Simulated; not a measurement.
## Single-point calculation, with input and output: TiBr₃

TiBr₃ (Pm-3m, 4 atoms in the cell), computed with DFT r2SCAN, scalar-relativistic, plane waves, PAW.

The structure was built on a prototype by a generator; it need not be a known phase. The run did not end well.

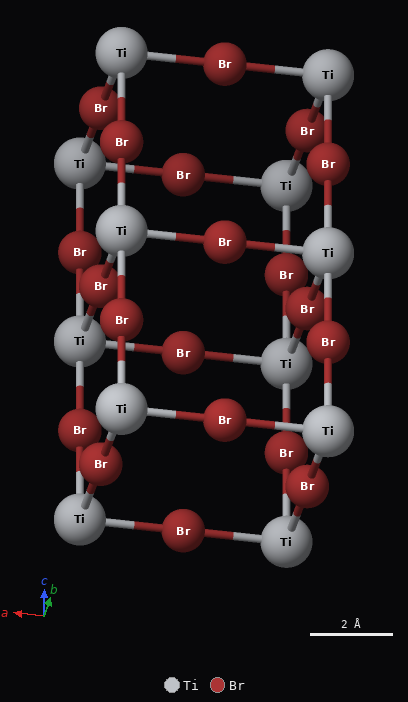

*The structure as given in the input (ball-and-stick view of the cell of the calculation, repeated 1 × 1 × 2, seen at an oblique angle). An atom can appear more than once, as a periodic image.*

Input file:
```yaml
crystal:
  lattice:
    - [5.1441710904, 0.0, 0.0]
    - [0.0, 5.1441710904, 0.0]
    - [0.0, 0.0, 5.1441710904]
  atoms:
    - { symbol: Ti, position: [0.0, 0.0, 0.0], spin: 1.0 }
    - { symbol: Br, position: [0.5, 0.0, 0.0] }
    - { symbol: Br, position: [0.0, 0.0, 0.5] }
    - { symbol: Br, position: [0.0, 0.5, 0.0] }
basis:
  ecutwfc: 500
  ecutrho_ratio: 4
kpoints:
  mp_grid: { grid: [6, 6, 6] }
hamiltonian:
  xc: r2scan
scf:
  occupations: { method: gaussian, width: 0.05 }
output:
  forces: true
  stress: true
  eigenvalues: true
  populations: true
  write_density: true
  write_potential: true
  elf: true
  volumetric_format: npy
magnetization:
  spin_polarized: true
```

Command:
```bash
dft run input.yaml --threads 2 --pin off --max-ram 2662MiB --backend cpu --events-out ev --progress --plain --runs-dir out
```

Log:
```
Engine: dft, aarch64-unknown-linux-gnu
Pseudopotentials: kind: paw
Pseudopotential: Ti, paw, valence charge 12, recommended cutoff 500 eV (meta_gga), Ti.paw
Pseudopotential: Br, paw, valence charge 7, recommended cutoff 500 eV (meta_gga), Br.paw
Functional definition: r2SCAN
  parameter k0 = 0.174
  parameter k1 = 0.065
  parameter a1 = 4.9479
  exchange = r2scan_x(k0 = k0, k1 = k1, a1 = a1)
  correlation = r2scan_c
Crystal: 4 atoms, lattice volume = 136.128 Å³
Basis set: ecut = 500 eV, 3407 PW (Γ), exchange–correlation on 160×160×160 points (64 copies of the dense FFT grid, shifted against one another)
Bands: 21, of which v1, the nominal top of the filled ones, is band 17 counted from 1 (16 counted from 0)
Symmetry: 48 space group operations
Space group: Pm-3m (ITA 221), of the structure as read, at distance tolerance 5.1e-5 Å
Magnetic group: BNS 221.92 (UNI 1594), of the structure as read, at distance tolerance 5.1e-5 Å
k-points: 20 of 216
Non-local potential: Ti, projectors of the file, l = 0: 3, l = 1: 2, l = 2: 3, l = 3: 1
Non-local potential: Br, projectors of the file, l = 0: 2, l = 1: 2, l = 2: 2
PAW form: soft (Blöchl's): semilocal exchange-correlation on the pseudo side does not see the compensation charge
PAW frozen core: Ti, regenerated for the run's functional (the file was generated under x = pbe(κ = 0.804, μ = 0.2195149727645171), c = pbe(β = 0.06672455060314922))
PAW frozen core: Br, regenerated for the run's functional (the file was generated under x = pbe(κ = 0.804, μ = 0.2195149727645171), c = pbe(β = 0.06672455060314922))
PAW one-centre angular grid: Ti, 590 points (default); XC on 160 Gauss nodes
PAW one-centre angular grid: Br, 302 points (default); XC on 160 Gauss nodes
Initial density: superposition of atomic densities (chi_scale 0.1, normalization cell, long waves kept (reshape's long-wave potential 0.01 eV rms))
Starting moments: Σ|m| = 1 μB on 1 of 4 sites
Initial wavefunctions: pseudopotential atomic-orbital guess
Functional: x = r2scan, c = r2scan; τ floored in thin density (d = 2e-4 eV/Å³)
iter 1 solved again at ethr=6.76e-4 eV; its pass at ethr=3.10e-3 eV (dr2=2.23e-1 eV) is discarded
SCF iter   1: F=—  HF=-10887.659571 eV  |F-HF|=—  |Δ(HF+E_count)|=         —  Δρ=8.37e-3 (↑8.37e-3 ↓7.71e-3)  dr2=2.26e-1  dr2_τ=5.25e-3  dr2_m=1.94e-2  M=0.991 μB ∫|m|=1.101 μB  β_m=1.00  ethr=6.76e-4  ⟨swp⟩=1.3  Hψ=11488  notcnv=0
Mixer restart at iter 1: flushing history
automatic band count: the SCF goes on with 25 bands, as 21 were too few: the levels above may hold too much charge
preconditioner: auto → none  [metal: Δε(μ)=0.045 eV  Ē_g=10.368 eV  σ=0.050 eV  W_gap=0.42  n_scr=26 (ndim 8)  ℏωp=15.9 eV  f_vac=0.165  D(μ)=6.88/eV (n_scr^D=80)  sad-step TF]
SCF iter   2: F=—  HF=-10887.778745 eV  |F-HF|=—  |Δ(HF+E_count)|=         —  Δρ=6.69e-3 (↑6.69e-3 ↓5.36e-3)  dr2=1.69e-1  dr2_τ=1.62e-3  dr2_m=5.93e-3  M=1.000 μB ∫|m|=1.196 μB  β_m=1.00  ethr=6.76e-4  ⟨swp⟩=2.9  Hψ=1964  notcnv=0
Mixer restart at iter 2: flushing history
SCF iter   3: F=—  HF=-10887.776813 eV  |F-HF|=—  |Δ(HF+E_count)|=   1.93e-3  Δρ=3.98e-3 (↑3.98e-3 ↓3.79e-3)  dr2=5.23e-2  dr2_τ=7.07e-4  dr2_m=2.23e-4  M=1.000 μB ∫|m|=1.200 μB  β_m=1.00  ethr=5.13e-4  ⟨swp⟩=2.0  Hψ=1389  notcnv=0  defer=11  κ⁻¹=1.0e0(r=1)
SCF iter   4: F=—  HF=-10887.774830 eV  |F-HF|=—  |Δ(HF+E_count)|=   1.98e-3  Δρ=2.04e-3 (↑1.95e-3 ↓2.04e-3)  dr2=1.08e-2  dr2_τ=2.54e-4  dr2_m=4.50e-5  M=1.000 μB ∫|m|=1.202 μB  β_m=1.00  ethr=1.59e-4  ⟨swp⟩=2.5  Hψ=1628  notcnv=0  defer=71  κ⁻¹=1.2e-1(r=2)
SCF iter   5: F=—  HF=-10887.777842 eV  |F-HF|=—  |Δ(HF+E_count)|=   3.01e-3  Δρ=6.12e-4 (↑6.12e-4 ↓5.73e-4)  dr2=8.32e-4  dr2_τ=2.25e-5  dr2_m=2.12e-5  M=1.000 μB ∫|m|=1.201 μB  β_m=1.00  ethr=3.28e-5  ⟨swp⟩=2.7  Hψ=1810  notcnv=0  defer=87  κ⁻¹=7.8e-3(r=3)
SCF iter   6: F=—  HF=-10887.778377 eV  |F-HF|=—  |Δ(HF+E_count)|=   5.35e-4  Δρ=2.32e-4 (↑2.23e-4 ↓2.32e-4)  dr2=1.59e-4  dr2_τ=3.13e-6  dr2_m=6.08e-7  M=1.000 μB ∫|m|=1.200 μB  β_m=1.00  ethr=2.52e-6  ⟨swp⟩=2.6  Hψ=1610  notcnv=0  defer=87  κ⁻¹=1.6e-3(r=4)
SCF iter   7: F=—  HF=-10887.778442 eV  |F-HF|=—  |Δ(HF+E_count)|=   6.44e-5  Δρ=3.97e-5 (↑3.67e-5 ↓3.97e-5)  dr2=2.00e-6  dr2_τ=1.22e-7  dr2_m=9.90e-7  M=1.000 μB ∫|m|=1.200 μB  β_m=1.00  ethr=4.83e-7  ⟨swp⟩=2.9  Hψ=1794  notcnv=0  defer=87  κ⁻¹=9.9e-5(r=5)
SCF iter   8: F=—  HF=-10887.778449 eV  |F-HF|=—  |Δ(HF+E_count)|=   7.35e-6  Δρ=1.23e-5 (↑1.23e-5 ↓1.20e-5)  dr2=2.75e-7  dr2_τ=1.28e-8  dr2_m=5.23e-9  M=1.000 μB ∫|m|=1.201 μB  β_m=1.00  ethr=6.07e-9  ⟨swp⟩=2.1  Hψ=1649  notcnv=0  defer=87  κ⁻¹=2.8e-6(r=6)
SCF iter   9: F=—  HF=-10887.778449 eV  |F-HF|=—  |Δ(HF+E_count)|=   7.99e-8  Δρ=6.46e-6 (↑6.18e-6 ↓6.46e-6)  dr2=6.83e-8  dr2_τ=4.43e-9  dr2_m=1.23e-9  M=1.000 μB ∫|m|=1.201 μB  β_m=1.00  ethr=8.33e-10  ⟨swp⟩=2.5  Hψ=1661  notcnv=0  defer=87  κ⁻¹=7.7e-7(r=7)
SCF iter  10: F=-10887.778449 eV  HF=-10887.778449 eV  |F-HF|=5.10e-9  |Δ(HF+E_count)|=   3.71e-8  Δρ=1.82e-6 (↑1.69e-6 ↓1.82e-6)  dr2=9.11e-9  dr2_τ=3.08e-10  dr2_m=4.31e-10  M=1.000 μB ∫|m|=1.201 μB  ethr=2.07e-10  ⟨swp⟩=10.8  Hψ=6955  notcnv=0
SCF 1 converged in 10 iterations: F = -10887.778449 eV  dr2 = 9.11e-9
  greatest PAW one-centre occupation: 1.001 electrons in one spin orbital (limit 2), on the Ti atom at site 0 (counted from 0), in its partial waves of l = 1
Bands: 25, of which v1, the nominal top of the filled ones, is band 17 counted from 1 (16 counted from 0)
Symmetry: 16 space group operations
k-points: 40 of 216
Initial density: read from a saved state, or passed on in memory by an earlier SCF of this step, an earlier step, the calling program or the single point that the run made first
Starting moments: Σ|m| = 1 μB on 1 of 4 sites; this step starts from the density that it was given
Initial wavefunctions: those read from a saved state, or passed on in memory by an earlier step or the calling program
iter 1 solved again at ethr=2.76e-11 eV; its pass at ethr=3.03e-6 eV (dr2=9.11e-9 eV) is discarded
SCF iter   1: F=—  HF=-10887.778449 eV  |F-HF|=—  |Δ(HF+E_count)|=         —  Δρ=1.82e-6 (↑1.69e-6 ↓1.82e-6)  dr2=9.11e-9  dr2_τ=3.08e-10  dr2_m=4.31e-10  M=1.000 μB ∫|m|=1.201 μB  ethr=2.76e-11  ⟨swp⟩=1.0  Hψ=10831  notcnv=0
preconditioner: auto → none  [metal: Δε(μ)=0.006 eV  Ē_g=10.419 eV  σ=0.050 eV  W_gap=0.07  n_scr=26 (ndim 8)  ℏωp=15.9 eV  f_vac=0.198  D(μ)=7.65/eV (n_scr^D=80)]
SCF iter   2: F=—  HF=-10887.780295 eV  |F-HF|=—  |Δ(HF+E_count)|=   1.85e-3  Δρ=2.13e-4 (↑1.85e-4 ↓2.13e-4)  dr2=1.19e-4  dr2_τ=4.32e-6  dr2_m=2.45e-5  M=1.000 μB ∫|m|=1.200 μB  ethr=3.03e-6  ⟨swp⟩=1.0  Hψ=8980  notcnv=0
SCF iter   3: F=—  HF=-10887.780333 eV  |F-HF|=—  |Δ(HF+E_count)|=   3.75e-5  Δρ=1.90e-5 (↑1.90e-5 ↓1.59e-5)  dr2=1.34e-6  dr2_τ=5.14e-8  dr2_m=9.39e-8  M=1.000 μB ∫|m|=1.199 μB  ethr=4.86e-7  ⟨swp⟩=1.0  Hψ=5265  notcnv=0
SCF iter   4: F=-10887.780333 eV  HF=-10887.780333 eV  |F-HF|=1.52e-8  |Δ(HF+E_count)|=   1.88e-8  Δρ=2.58e-6 (↑2.58e-6 ↓2.01e-6)  dr2=2.59e-8  dr2_τ=8.41e-10  dr2_m=1.31e-9  M=1.000 μB ∫|m|=1.199 μB  ethr=3.03e-10  ⟨swp⟩=1.4  Hψ=5819  notcnv=0
SCF iter   5: F=-10887.780333 eV  HF=-10887.780333 eV  |F-HF|=1.50e-8  |Δ(HF+E_count)|=  2.11e-10  Δρ=2.57e-6 (↑2.57e-6 ↓2.00e-6)  dr2=2.56e-8  dr2_τ=8.39e-10  dr2_m=1.35e-9  M=1.000 μB ∫|m|=1.199 μB  ethr=7.86e-11  ⟨swp⟩=1.0  Hψ=6486  notcnv=0
SCF 2 converged in 5 iterations: F = -10887.780333 eV  dr2 = 2.56e-8
iter 1 solved again at ethr=7.76e-11 eV; its pass at ethr=3.10e-3 eV (dr2=2.56e-8 eV) is discarded
SCF iter   1: F=-10887.780333 eV  HF=-10887.780333 eV  |F-HF|=1.50e-8  |Δ(HF+E_count)|=         —  Δρ=2.58e-6 (↑2.58e-6 ↓2.00e-6)  dr2=2.56e-8  dr2_τ=8.44e-10  dr2_m=1.36e-9  M=1.000 μB ∫|m|=1.199 μB  β_m=1.20  ethr=7.76e-11  ⟨swp⟩=1.8  Hψ=8980  notcnv=0
preconditioner: auto → none  [metal: Δε(μ)=0.020 eV  Ē_g=10.415 eV  σ=0.050 eV  W_gap=0.21  n_scr=26 (ndim 8)  ℏωp=15.9 eV  f_vac=0.199  D(μ)=6.28/eV (n_scr^D=56)]
SCF iter   2: F=-10887.780333 eV  HF=-10887.780333 eV  |F-HF|=3.91e-9  |Δ(HF+E_count)|=   3.95e-9  Δρ=1.23e-6 (↑1.23e-6 ↓1.18e-6)  dr2=6.07e-9  dr2_τ=7.43e-11  dr2_m=1.26e-11  M=1.000 μB ∫|m|=1.199 μB  ethr=7.76e-11  ⟨swp⟩=10.6  Hψ=11989  notcnv=0
SCF 3 converged in 2 iterations: F = -10887.780333 eV  dr2 = 6.07e-9
Symmetry: 8 space group operations
k-points: 64 of 216
iter 1 solved again at ethr=1.84e-11 eV; its pass at ethr=3.03e-6 eV (dr2=6.07e-9 eV) is discarded
SCF iter   1: F=-10887.780333 eV  HF=-10887.780333 eV  |F-HF|=3.91e-9  |Δ(HF+E_count)|=         —  Δρ=1.23e-6 (↑1.23e-6 ↓1.18e-6)  dr2=6.07e-9  dr2_τ=7.43e-11  dr2_m=1.26e-11  M=1.000 μB ∫|m|=1.199 μB  ethr=1.84e-11  ⟨swp⟩=1.0  Hψ=17266  notcnv=0
SCF iter   2: F=-10887.787109 eV  HF=-10887.787439 eV  |F-HF|=3.30e-4  |Δ(HF+E_count)|=   7.11e-3  Δρ=3.93e-4 (↑3.25e-4 ↓3.93e-4)  dr2=5.66e-4  dr2_τ=1.56e-5  dr2_m=6.34e-5  M=1.000 μB ∫|m|=1.197 μB  ethr=3.03e-6  ⟨swp⟩=1.0  Hψ=14389  notcnv=0
preconditioner: auto → Resta (q_TF=auto, 2.154 Å⁻¹)  ε∞=3.3  [insulator: Δε(μ)=0.124 eV  Ē_g=10.414 eV  σ=0.050 eV  W_gap=0.64  n_scr=26 (ndim 8)  ℏωp=15.9 eV  f_vac=0.199  D(μ)=2.81/eV (n_scr^D=18)  ε∞_Penn≈3.3]
spin=Collinear: Resta preconditioning applied to the charge; magnetization (m = ρ↑ − ρ↓) channel mixes plain (no charge-response kernel on spin).
SCF iter   3: F=-10887.787370 eV  HF=-10887.787382 eV  |F-HF|=1.21e-5  |Δ(HF+E_count)|=   5.63e-5  Δρ=1.04e-4 (↑1.04e-4 ↓5.33e-5)  dr2=2.12e-5  dr2_τ=4.58e-7  dr2_m=2.83e-6  M=1.000 μB ∫|m|=1.195 μB  ethr=2.07e-6  ⟨swp⟩=1.0  Hψ=8898  notcnv=0
SCF iter   4: F=-10887.787382 eV  HF=-10887.787382 eV  |F-HF|=2.82e-8  |Δ(HF+E_count)|=   8.35e-7  Δρ=4.01e-6 (↑4.01e-6 ↓3.42e-6)  dr2=5.28e-8  dr2_τ=2.21e-9  dr2_m=2.91e-9  M=1.000 μB ∫|m|=1.196 μB  ethr=3.03e-10  ⟨swp⟩=3.0  Hψ=10067  notcnv=0
SCF iter   5: F=-10887.787382 eV  HF=-10887.787382 eV  |F-HF|=8.02e-10  |Δ(HF+E_count)|=   1.32e-8  Δρ=5.55e-7 (↑5.55e-7 ↓4.94e-7)  dr2=1.10e-9  dr2_τ=3.48e-11  dr2_m=4.37e-11  M=1.000 μB ∫|m|=1.196 μB  ethr=2.14e-10  ⟨swp⟩=1.0  Hψ=8946  notcnv=0
SCF iter   6: F=-10887.787382 eV  HF=-10887.787382 eV  |F-HF|=8.02e-10  |Δ(HF+E_count)|=  1.82e-11  Δρ=5.57e-7 (↑5.57e-7 ↓4.98e-7)  dr2=1.11e-9  dr2_τ=3.54e-11  dr2_m=4.50e-11  M=1.000 μB ∫|m|=1.196 μB  ethr=3.32e-12  ⟨swp⟩=1.0  Hψ=10308  notcnv=0
SCF 4 converged in 6 iterations: F = -10887.787382 eV  dr2 = 1.11e-9
iter 1 solved again at ethr=3.35e-12 eV; its pass at ethr=3.10e-3 eV (dr2=1.10e-9 eV) is discarded
SCF iter   1: F=-10887.787382 eV  HF=-10887.787382 eV  |F-HF|=8.09e-10  |Δ(HF+E_count)|=         —  Δρ=5.57e-7 (↑5.57e-7 ↓4.98e-7)  dr2=1.11e-9  dr2_τ=3.56e-11  dr2_m=4.51e-11  M=1.000 μB ∫|m|=1.196 μB  β_m=1.20  ethr=3.35e-12  ⟨swp⟩=2.6  Hψ=15154  notcnv=0
preconditioner: auto → Resta (q_TF=auto, 2.154 Å⁻¹)  ε∞=3.3  [insulator: Δε(μ)=0.146 eV  Ē_g=10.417 eV  σ=0.050 eV  W_gap=0.64  n_scr=26 (ndim 8)  ℏωp=15.9 eV  f_vac=0.199  D(μ)=2.80/eV (n_scr^D=18)  ε∞_Penn≈3.3]
spin=Collinear: Resta preconditioning applied to the charge; magnetization (m = ρ↑ − ρ↓) channel mixes plain (no charge-response kernel on spin).
SCF iter   2: F=-10887.787382 eV  HF=-10887.787382 eV  |F-HF|=2.69e-10  |Δ(HF+E_count)|=  1.60e-10  Δρ=2.75e-7 (↑2.46e-7 ↓2.75e-7)  dr2=4.24e-10  dr2_τ=3.05e-12  dr2_m=2.77e-12  M=1.000 μB ∫|m|=1.196 μB  ethr=3.35e-12  ⟨swp⟩=9.7  Hψ=17385  notcnv=0
SCF 5 converged in 2 iterations: F = -10887.787382 eV  dr2 = 4.24e-10
Symmetry: 4 space group operations
k-points: 80 of 216
iter 1 solved again at ethr=1.29e-12 eV; its pass at ethr=3.03e-6 eV (dr2=4.24e-10 eV) is discarded
SCF iter   1: F=-10887.787382 eV  HF=-10887.787382 eV  |F-HF|=2.67e-10  |Δ(HF+E_count)|=         —  Δρ=2.75e-7 (↑2.46e-7 ↓2.75e-7)  dr2=4.24e-10  dr2_τ=3.05e-12  dr2_m=2.77e-12  M=1.000 μB ∫|m|=1.196 μB  ethr=1.29e-12  ⟨swp⟩=1.0  Hψ=21625  notcnv=0
spin=Collinear: Resta preconditioning applied to the charge; magnetization (m = ρ↑ − ρ↓) channel mixes plain (no charge-response kernel on spin).
SCF iter   2: F=-10887.787696 eV  HF=-10887.787724 eV  |F-HF|=2.81e-5  |Δ(HF+E_count)|=   3.42e-4  Δρ=1.63e-4 (↑1.33e-4 ↓1.63e-4)  dr2=6.50e-5  dr2_τ=2.35e-6  dr2_m=1.09e-5  M=1.000 μB ∫|m|=1.195 μB  ethr=3.03e-6  ⟨swp⟩=1.0  Hψ=17716  notcnv=0
preconditioner: auto → none  [metal: Δε(μ)=0.022 eV  Ē_g=10.415 eV  σ=0.050 eV  W_gap=0.24  n_scr=26 (ndim 8)  ℏωp=15.9 eV  f_vac=0.199  D(μ)=2.61/eV (n_scr^D=18)]
SCF iter   3: F=-10887.791690 eV  HF=-10887.791688 eV  |F-HF|=1.67e-6  |Δ(HF+E_count)|=   3.96e-3  Δρ=1.59e-4 (↑1.45e-4 ↓1.59e-4)  dr2=4.28e-5  dr2_τ=2.01e-6  dr2_m=1.54e-5  M=1.000 μB ∫|m|=1.184 μB  ethr=2.62e-7  ⟨swp⟩=1.0  Hψ=14712  notcnv=0
SCF iter   4: F=-10887.791964 eV  HF=-10887.791966 eV  |F-HF|=2.14e-6  |Δ(HF+E_count)|=   2.77e-4  Δρ=3.71e-5 (↑3.71e-5 ↓2.60e-5)  dr2=2.86e-6  dr2_τ=1.18e-7  dr2_m=2.94e-7  M=1.000 μB ∫|m|=1.183 μB  ethr=2.07e-7  ⟨swp⟩=1.0  Hψ=10972  notcnv=0
SCF iter   5: F=-10887.791966 eV  HF=-10887.791966 eV  |F-HF|=6.38e-8  |Δ(HF+E_count)|=   5.45e-7  Δρ=7.31e-6 (↑7.31e-6 ↓3.91e-6)  dr2=7.40e-8  dr2_τ=4.46e-9  dr2_m=1.02e-8  M=1.000 μB ∫|m|=1.183 μB  ethr=3.03e-10  ⟨swp⟩=2.2  Hψ=12283  notcnv=0
```

Outcome:

```json
{"quantity": "outcome", "value": "stopped at the time limit"}
{"quantity": "space group (tolerance 0.01 Å)", "value": "Pm-3m (221)"}
{"quantity": "hardware", "value": "2 threads of Arm Neoverse V2, 24 GiB of memory available, shared host"}
{"quantity": "wall time", "value": "5.4 min (CPU time 11 min)"}
{"quantity": "peak memory", "value": "1.9 GiB"}
```

What went wrong:

The run was cut off by its time limit, so the output is incomplete.
